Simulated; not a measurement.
**SiH₄O₂: molecular dynamics (part 1 of 2)**

SiH₄O₂, computed with RKS revPBE/6-31G*.

It belongs to a series of runs on one base structure; here: dynamics from the start. Figures and captions count atoms from 1; the log counts them from 0 in places.

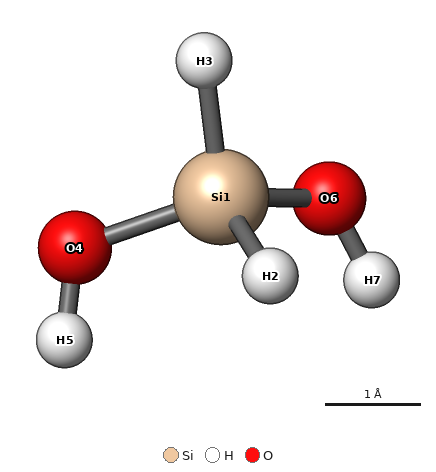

*The starting structure (ball-and-stick view, seen at a tilt; atoms are numbered from 1 in the order of the input).*

Bond lengths as drawn: H–O 0.98 Å, H–Si 1.49 to 1.51 Å and O–Si 1.68 Å.

**The input**
```yaml
crystal:
  periodic: [false, false, false]
  atoms:
    - { symbol: Si, position_ang: [-0.031134, -0.044992, -0.036683] }
    - { symbol: H, position_ang: [-0.154547, 0.147936, 1.455435] }
    - { symbol: H, position_ang: [1.372019, 0.030772, -0.525377] }
    - { symbol: O, position_ang: [-0.827833, 1.209192, -0.82402] }
    - { symbol: H, position_ang: [-1.683928, 1.464344, -0.431339] }
    - { symbol: O, position_ang: [-0.551134, -1.595645, -0.429357] }
    - { symbol: H, position_ang: [-1.324243, -1.908006, 0.077442] }
basis:
  gaussian: { orbitals: "6-31G*" }
hamiltonian:
  xc: revpbe
md:
  timestep: 0.25
  n_steps: 100
  ensemble: nve
  temperature: 200.0
  initial_velocities: maxwell_boltzmann
  seed: 351419
  masses: [{ species: H, mass: 10.0 }]
```

Command:
```bash
dft run input.yaml --threads 1 --pin off --max-ram 2048MiB --backend cpu --events-out ev --progress --plain --runs-dir out
```

**Output**
```
Engine: dft, aarch64-unknown-linux-gnu
Functional definition: revPBE
  parameter kappa = 1.245
  parameter beta = 0.06672455060314922
  exchange = pbe_x(kappa = kappa, mu = beta*pi^2/3)
  correlation = pbe_c(beta = beta)
660 factors; their error is unknown
mean field evaluation 1: about -12026.2678 eV, gradient 7.1e1 eV
mean field evaluation 2: about -11990.0826 eV, gradient 1.5e2 eV
mean field evaluation 4: about -12034.9437 eV, gradient 3.0e0 eV
mean field evaluation 8: about -12034.9698 eV, gradient 6.1e-2 eV
mean field -12034.92306927 eV, -442.2752652319 hartree, gradient 5.7e-5 eV, S^2 0.000000; 0 other end points of the search recorded, 0 dependent functions left out
the calculation of the forces begins
reference -12034.92310889 eV, -442.2752666878 hartree; 17, 17 occupied and 40, 40 virtual orbitals, 660 factors
md step     0: t =     0.00 fs  T =   200.0 K  F+E_penalty+E_count = -12034.92306927 eV  E_kin = 0.129260 eV  conserved = -12034.79380927 eV  (23 SCF iters)
these checks for a lower state are left out or cut short: starts, cluster_reference, orbital_swaps, neighbouring_geometries, increment
660 factors; their error is unknown
mean field evaluation 16: about -12034.9707 eV, gradient 1.5e-1 eV
mean field -12034.92294510 eV, -442.2752606688 hartree, gradient 8.6e-6 eV, S^2 0.000000; 0 other end points of the search recorded, 0 dependent functions left out
the calculation of the forces begins
reference -12034.92298473 eV, -442.2752621249 hartree; 17, 17 occupied and 40, 40 virtual orbitals, 660 factors
md step     1: t =     0.25 fs  T =   199.8 K  F+E_penalty+E_count = -12034.92294510 eV  E_kin = 0.129136 eV  conserved = -12034.79380908 eV  (21 SCF iters)
[... from here on the SCF iterations and repeated set-up lines of each step are left out, up to the last step ...]
md step     2: t =     0.50 fs  T =   199.2 K  F+E_penalty+E_count = -12034.92258387 eV  E_kin = 0.128775 eV  conserved = -12034.79380869 eV  (20 SCF iters)
md step     3: t =     0.75 fs  T =   198.3 K  F+E_penalty+E_count = -12034.92199143 eV  E_kin = 0.128183 eV  conserved = -12034.79380813 eV  (21 SCF iters)
md step     4: t =     1.00 fs  T =   197.1 K  F+E_penalty+E_count = -12034.92117655 eV  E_kin = 0.127369 eV  conserved = -12034.79380737 eV  (21 SCF iters)
md step     5: t =     1.25 fs  T =   195.5 K  F+E_penalty+E_count = -12034.92015096 eV  E_kin = 0.126345 eV  conserved = -12034.79380645 eV  (21 SCF iters)
md step     6: t =     1.50 fs  T =   193.6 K  F+E_penalty+E_count = -12034.91892902 eV  E_kin = 0.125124 eV  conserved = -12034.79380537 eV  (21 SCF iters)
md step     7: t =     1.75 fs  T =   191.4 K  F+E_penalty+E_count = -12034.91752756 eV  E_kin = 0.123723 eV  conserved = -12034.79380415 eV  (21 SCF iters)
md step     8: t =     2.00 fs  T =   189.0 K  F+E_penalty+E_count = -12034.91596554 eV  E_kin = 0.122163 eV  conserved = -12034.79380280 eV  (21 SCF iters)
md step     9: t =     2.25 fs  T =   186.4 K  F+E_penalty+E_count = -12034.91426385 eV  E_kin = 0.120462 eV  conserved = -12034.79380138 eV  (21 SCF iters)
md step    10: t =     2.50 fs  T =   183.6 K  F+E_penalty+E_count = -12034.91244476 eV  E_kin = 0.118645 eV  conserved = -12034.79379989 eV  (21 SCF iters)
md step    11: t =     2.75 fs  T =   180.6 K  F+E_penalty+E_count = -12034.91053170 eV  E_kin = 0.116733 eV  conserved = -12034.79379838 eV  (21 SCF iters)
md step    12: t =     3.00 fs  T =   177.6 K  F+E_penalty+E_count = -12034.90854868 eV  E_kin = 0.114752 eV  conserved = -12034.79379684 eV  (21 SCF iters)
md step    13: t =     3.25 fs  T =   174.4 K  F+E_penalty+E_count = -12034.90651966 eV  E_kin = 0.112725 eV  conserved = -12034.79379495 eV  (20 SCF iters)
md step    14: t =     3.50 fs  T =   171.2 K  F+E_penalty+E_count = -12034.90446944 eV  E_kin = 0.110676 eV  conserved = -12034.79379346 eV  (20 SCF iters)
md step    15: t =     3.75 fs  T =   168.1 K  F+E_penalty+E_count = -12034.90242111 eV  E_kin = 0.108629 eV  conserved = -12034.79379204 eV  (21 SCF iters)
md step    16: t =     4.00 fs  T =   164.9 K  F+E_penalty+E_count = -12034.90039709 eV  E_kin = 0.106606 eV  conserved = -12034.79379073 eV  (21 SCF iters)
md step    17: t =     4.25 fs  T =   161.9 K  F+E_penalty+E_count = -12034.89841828 eV  E_kin = 0.104629 eV  conserved = -12034.79378952 eV  (21 SCF iters)
md step    18: t =     4.50 fs  T =   158.9 K  F+E_penalty+E_count = -12034.89650385 eV  E_kin = 0.102715 eV  conserved = -12034.79378844 eV  (21 SCF iters)
md step    19: t =     4.75 fs  T =   156.1 K  F+E_penalty+E_count = -12034.89467082 eV  E_kin = 0.100883 eV  conserved = -12034.79378751 eV  (21 SCF iters)
md step    20: t =     5.00 fs  T =   153.4 K  F+E_penalty+E_count = -12034.89293383 eV  E_kin = 0.099147 eV  conserved = -12034.79378675 eV  (21 SCF iters)
md step    21: t =     5.25 fs  T =   150.9 K  F+E_penalty+E_count = -12034.89130492 eV  E_kin = 0.097519 eV  conserved = -12034.79378617 eV  (24 SCF iters)
md step    22: t =     5.50 fs  T =   148.5 K  F+E_penalty+E_count = -12034.88979340 eV  E_kin = 0.096008 eV  conserved = -12034.79378576 eV  (20 SCF iters)
md step    23: t =     5.75 fs  T =   146.4 K  F+E_penalty+E_count = -12034.88840574 eV  E_kin = 0.094620 eV  conserved = -12034.79378553 eV  (21 SCF iters)
md step    24: t =     6.00 fs  T =   144.5 K  F+E_penalty+E_count = -12034.88714561 eV  E_kin = 0.093360 eV  conserved = -12034.79378548 eV  (21 SCF iters)
md step    25: t =     6.25 fs  T =   142.7 K  F+E_penalty+E_count = -12034.88601385 eV  E_kin = 0.092228 eV  conserved = -12034.79378560 eV  (21 SCF iters)
md step    26: t =     6.50 fs  T =   141.1 K  F+E_penalty+E_count = -12034.88500865 eV  E_kin = 0.091223 eV  conserved = -12034.79378589 eV  (21 SCF iters)
md step    27: t =     6.75 fs  T =   139.8 K  F+E_penalty+E_count = -12034.88412565 eV  E_kin = 0.090339 eV  conserved = -12034.79378631 eV  (21 SCF iters)
md step    28: t =     7.00 fs  T =   138.6 K  F+E_penalty+E_count = -12034.88335825 eV  E_kin = 0.089571 eV  conserved = -12034.79378687 eV  (21 SCF iters)
md step    29: t =     7.25 fs  T =   137.6 K  F+E_penalty+E_count = -12034.88269780 eV  E_kin = 0.088910 eV  conserved = -12034.79378753 eV  (21 SCF iters)
md step    30: t =     7.50 fs  T =   136.7 K  F+E_penalty+E_count = -12034.88213394 eV  E_kin = 0.088346 eV  conserved = -12034.79378827 eV  (21 SCF iters)
md step    31: t =     7.75 fs  T =   136.0 K  F+E_penalty+E_count = -12034.88165498 eV  E_kin = 0.087866 eV  conserved = -12034.79378914 eV  (21 SCF iters)
md step    32: t =     8.00 fs  T =   135.3 K  F+E_penalty+E_count = -12034.88124802 eV  E_kin = 0.087458 eV  conserved = -12034.79379000 eV  (20 SCF iters)
md step    33: t =     8.25 fs  T =   134.8 K  F+E_penalty+E_count = -12034.88089968 eV  E_kin = 0.087109 eV  conserved = -12034.79379087 eV  (21 SCF iters)
md step    34: t =     8.50 fs  T =   134.3 K  F+E_penalty+E_count = -12034.88059620 eV  E_kin = 0.086804 eV  conserved = -12034.79379174 eV  (21 SCF iters)
md step    35: t =     8.75 fs  T =   133.9 K  F+E_penalty+E_count = -12034.88032385 eV  E_kin = 0.086531 eV  conserved = -12034.79379258 eV  (21 SCF iters)
md step    36: t =     9.00 fs  T =   133.5 K  F+E_penalty+E_count = -12034.88006932 eV  E_kin = 0.086276 eV  conserved = -12034.79379338 eV  (21 SCF iters)
md step    37: t =     9.25 fs  T =   133.1 K  F+E_penalty+E_count = -12034.87981998 eV  E_kin = 0.086026 eV  conserved = -12034.79379412 eV  (21 SCF iters)
md step    38: t =     9.50 fs  T =   132.7 K  F+E_penalty+E_count = -12034.87956417 eV  E_kin = 0.085769 eV  conserved = -12034.79379478 eV  (21 SCF iters)
md step    39: t =     9.75 fs  T =   132.3 K  F+E_penalty+E_count = -12034.87929147 eV  E_kin = 0.085496 eV  conserved = -12034.79379535 eV  (21 SCF iters)
md step    40: t =    10.00 fs  T =   131.8 K  F+E_penalty+E_count = -12034.87899291 eV  E_kin = 0.085197 eV  conserved = -12034.79379581 eV  (21 SCF iters)
md step    41: t =    10.25 fs  T =   131.3 K  F+E_penalty+E_count = -12034.87866112 eV  E_kin = 0.084865 eV  conserved = -12034.79379617 eV  (21 SCF iters)
md step    42: t =    10.50 fs  T =   130.7 K  F+E_penalty+E_count = -12034.87829045 eV  E_kin = 0.084494 eV  conserved = -12034.79379642 eV  (21 SCF iters)
md step    43: t =    10.75 fs  T =   130.1 K  F+E_penalty+E_count = -12034.87787707 eV  E_kin = 0.084081 eV  conserved = -12034.79379654 eV  (21 SCF iters)
md step    44: t =    11.00 fs  T =   129.4 K  F+E_penalty+E_count = -12034.87741901 eV  E_kin = 0.083622 eV  conserved = -12034.79379656 eV  (24 SCF iters)
md step    45: t =    11.25 fs  T =   128.6 K  F+E_penalty+E_count = -12034.87691613 eV  E_kin = 0.083120 eV  conserved = -12034.79379646 eV  (21 SCF iters)
md step    46: t =    11.50 fs  T =   127.8 K  F+E_penalty+E_count = -12034.87637009 eV  E_kin = 0.082574 eV  conserved = -12034.79379626 eV  (20 SCF iters)
md step    47: t =    11.75 fs  T =   126.9 K  F+E_penalty+E_count = -12034.87578425 eV  E_kin = 0.081988 eV  conserved = -12034.79379593 eV  (21 SCF iters)
md step    48: t =    12.00 fs  T =   125.9 K  F+E_penalty+E_count = -12034.87516363 eV  E_kin = 0.081368 eV  conserved = -12034.79379553 eV  (20 SCF iters)
md step    49: t =    12.25 fs  T =   124.9 K  F+E_penalty+E_count = -12034.87451466 eV  E_kin = 0.080720 eV  conserved = -12034.79379505 eV  (21 SCF iters)
md step    50: t =    12.50 fs  T =   123.9 K  F+E_penalty+E_count = -12034.87384503 eV  E_kin = 0.080051 eV  conserved = -12034.79379445 eV  (21 SCF iters)
md step    51: t =    12.75 fs  T =   122.8 K  F+E_penalty+E_count = -12034.87316370 eV  E_kin = 0.079370 eV  conserved = -12034.79379384 eV  (21 SCF iters)
md step    52: t =    13.00 fs  T =   121.8 K  F+E_penalty+E_count = -12034.87248037 eV  E_kin = 0.078687 eV  conserved = -12034.79379320 eV  (21 SCF iters)
md step    53: t =    13.25 fs  T =   120.7 K  F+E_penalty+E_count = -12034.87180550 eV  E_kin = 0.078013 eV  conserved = -12034.79379252 eV  (21 SCF iters)
md step    54: t =    13.50 fs  T =   119.7 K  F+E_penalty+E_count = -12034.87114998 eV  E_kin = 0.077358 eV  conserved = -12034.79379183 eV  (20 SCF iters)
md step    55: t =    13.75 fs  T =   118.7 K  F+E_penalty+E_count = -12034.87052499 eV  E_kin = 0.076734 eV  conserved = -12034.79379114 eV  (20 SCF iters)
md step    56: t =    14.00 fs  T =   117.8 K  F+E_penalty+E_count = -12034.86994170 eV  E_kin = 0.076151 eV  conserved = -12034.79379046 eV  (21 SCF iters)
md step    57: t =    14.25 fs  T =   117.0 K  F+E_penalty+E_count = -12034.86941107 eV  E_kin = 0.075621 eV  conserved = -12034.79378981 eV  (21 SCF iters)
md step    58: t =    14.50 fs  T =   116.3 K  F+E_penalty+E_count = -12034.86894368 eV  E_kin = 0.075154 eV  conserved = -12034.79378920 eV  (21 SCF iters)
md step    59: t =    14.75 fs  T =   115.7 K  F+E_penalty+E_count = -12034.86854945 eV  E_kin = 0.074761 eV  conserved = -12034.79378864 eV  (21 SCF iters)
md step    60: t =    15.00 fs  T =   115.2 K  F+E_penalty+E_count = -12034.86823748 eV  E_kin = 0.074449 eV  conserved = -12034.79378811 eV  (20 SCF iters)
md step    61: t =    15.25 fs  T =   114.9 K  F+E_penalty+E_count = -12034.86801596 eV  E_kin = 0.074228 eV  conserved = -12034.79378768 eV  (21 SCF iters)
md step    62: t =    15.50 fs  T =   114.7 K  F+E_penalty+E_count = -12034.86789184 eV  E_kin = 0.074105 eV  conserved = -12034.79378733 eV  (21 SCF iters)
md step    63: t =    15.75 fs  T =   114.6 K  F+E_penalty+E_count = -12034.86787083 eV  E_kin = 0.074084 eV  conserved = -12034.79378707 eV  (21 SCF iters)
md step    64: t =    16.00 fs  T =   114.8 K  F+E_penalty+E_count = -12034.86795720 eV  E_kin = 0.074170 eV  conserved = -12034.79378690 eV  (21 SCF iters)
md step    65: t =    16.25 fs  T =   115.1 K  F+E_penalty+E_count = -12034.86815372 eV  E_kin = 0.074367 eV  conserved = -12034.79378683 eV  (21 SCF iters)
md step    66: t =    16.50 fs  T =   115.5 K  F+E_penalty+E_count = -12034.86846156 eV  E_kin = 0.074675 eV  conserved = -12034.79378686 eV  (21 SCF iters)
md step    67: t =    16.75 fs  T =   116.2 K  F+E_penalty+E_count = -12034.86888024 eV  E_kin = 0.075093 eV  conserved = -12034.79378700 eV  (21 SCF iters)
md step    68: t =    17.00 fs  T =   117.0 K  F+E_penalty+E_count = -12034.86940760 eV  E_kin = 0.075620 eV  conserved = -12034.79378724 eV  (24 SCF iters)
md step    69: t =    17.25 fs  T =   118.0 K  F+E_penalty+E_count = -12034.87003982 eV  E_kin = 0.076252 eV  conserved = -12034.79378760 eV  (21 SCF iters)
md step    70: t =    17.50 fs  T =   119.1 K  F+E_penalty+E_count = -12034.87077130 eV  E_kin = 0.076983 eV  conserved = -12034.79378805 eV  (21 SCF iters)
md step    71: t =    17.75 fs  T =   120.4 K  F+E_penalty+E_count = -12034.87159489 eV  E_kin = 0.077806 eV  conserved = -12034.79378859 eV  (21 SCF iters)
md step    72: t =    18.00 fs  T =   121.8 K  F+E_penalty+E_count = -12034.87250184 eV  E_kin = 0.078713 eV  conserved = -12034.79378923 eV  (21 SCF iters)
md step    73: t =    18.25 fs  T =   123.3 K  F+E_penalty+E_count = -12034.87348224 eV  E_kin = 0.079692 eV  conserved = -12034.79379031 eV  (21 SCF iters)
md step    74: t =    18.50 fs  T =   124.9 K  F+E_penalty+E_count = -12034.87452376 eV  E_kin = 0.080733 eV  conserved = -12034.79379113 eV  (21 SCF iters)
md step    75: t =    18.75 fs  T =   126.6 K  F+E_penalty+E_count = -12034.87561379 eV  E_kin = 0.081822 eV  conserved = -12034.79379200 eV  (21 SCF iters)
md step    76: t =    19.00 fs  T =   128.3 K  F+E_penalty+E_count = -12034.87673831 eV  E_kin = 0.082945 eV  conserved = -12034.79379291 eV  (21 SCF iters)
md step    77: t =    19.25 fs  T =   130.1 K  F+E_penalty+E_count = -12034.87788242 eV  E_kin = 0.084089 eV  conserved = -12034.79379388 eV  (21 SCF iters)
md step    78: t =    19.50 fs  T =   131.9 K  F+E_penalty+E_count = -12034.87903032 eV  E_kin = 0.085235 eV  conserved = -12034.79379483 eV  (21 SCF iters)
md step    79: t =    19.75 fs  T =   133.6 K  F+E_penalty+E_count = -12034.88016588 eV  E_kin = 0.086370 eV  conserved = -12034.79379586 eV  (21 SCF iters)
md step    80: t =    20.00 fs  T =   135.3 K  F+E_penalty+E_count = -12034.88127247 eV  E_kin = 0.087476 eV  conserved = -12034.79379689 eV  (20 SCF iters)
md step    81: t =    20.25 fs  T =   137.0 K  F+E_penalty+E_count = -12034.88233343 eV  E_kin = 0.088536 eV  conserved = -12034.79379792 eV  (20 SCF iters)
md step    82: t =    20.50 fs  T =   138.5 K  F+E_penalty+E_count = -12034.88333228 eV  E_kin = 0.089533 eV  conserved = -12034.79379891 eV  (21 SCF iters)
md step    83: t =    20.75 fs  T =   140.0 K  F+E_penalty+E_count = -12034.88425293 eV  E_kin = 0.090453 eV  conserved = -12034.79379987 eV  (21 SCF iters)
md step    84: t =    21.00 fs  T =   141.2 K  F+E_penalty+E_count = -12034.88507998 eV  E_kin = 0.091279 eV  conserved = -12034.79380077 eV  (21 SCF iters)
md step    85: t =    21.25 fs  T =   142.3 K  F+E_penalty+E_count = -12034.88579895 eV  E_kin = 0.091997 eV  conserved = -12034.79380160 eV  (21 SCF iters)
md step    86: t =    21.50 fs  T =   143.3 K  F+E_penalty+E_count = -12034.88639654 eV  E_kin = 0.092594 eV  conserved = -12034.79380233 eV  (21 SCF iters)
md step    87: t =    21.75 fs  T =   144.0 K  F+E_penalty+E_count = -12034.88686093 eV  E_kin = 0.093058 eV  conserved = -12034.79380296 eV  (21 SCF iters)
md step    88: t =    22.00 fs  T =   144.5 K  F+E_penalty+E_count = -12034.88718194 eV  E_kin = 0.093378 eV  conserved = -12034.79380350 eV  (21 SCF iters)
md step    89: t =    22.25 fs  T =   144.7 K  F+E_penalty+E_count = -12034.88735122 eV  E_kin = 0.093547 eV  conserved = -12034.79380389 eV  (21 SCF iters)
```

Timing: the revPBE/6-31G* dynamics run behind this (7 atoms in its input) took 1.7 min of wall time on one thread of Arm Neoverse V2, with a peak memory of 0.093 GiB. The host was shared with other jobs. The program was a development build.
